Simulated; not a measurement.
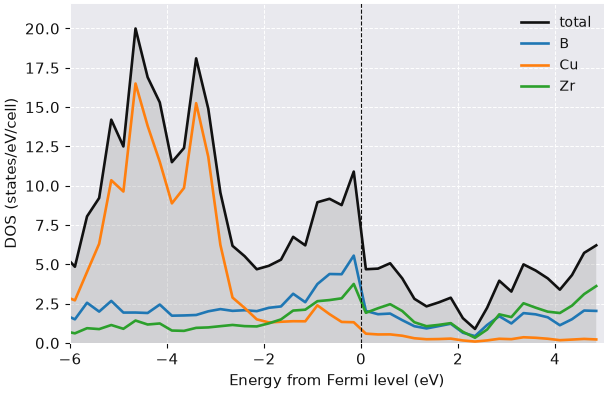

Write a caption that states what the plot shows.

Density of states of Zr$_{3}$Cu$_{4}$B$_{6}$, space group I4/mmm, 13 atoms in the cell. Level of theory: DFT with r2SCAN, PAW plane waves, no spin polarisation, 8×8×8 k mesh, 500 eV cutoff, Fermi-Dirac smearing of 0.1 eV. Energies are counted from the Fermi level. The partial curves are projected on Löwdin-orthogonalised atomic shells.

It is a metal. The density of states at the Fermi level isn't well fixed here: it changes fast, and within 0.3 eV it runs from 4.7 to 11 per eV and cell. By projected weight, the states within 0.3 eV of the Fermi level are B (50 %), Zr (35 %) and Cu (15 %).

The structure was built from a prototype or by substitution, so it need not be a known phase. The atoms aren't at rest in this cell (largest force 2.1 eV/Å), so the relaxed material can differ. The cell is at 14 GPa in this functional.

The run behind this (13 atoms in its input) took 2.4 min (wall time) on one thread (processor not recorded). The program was a development build.
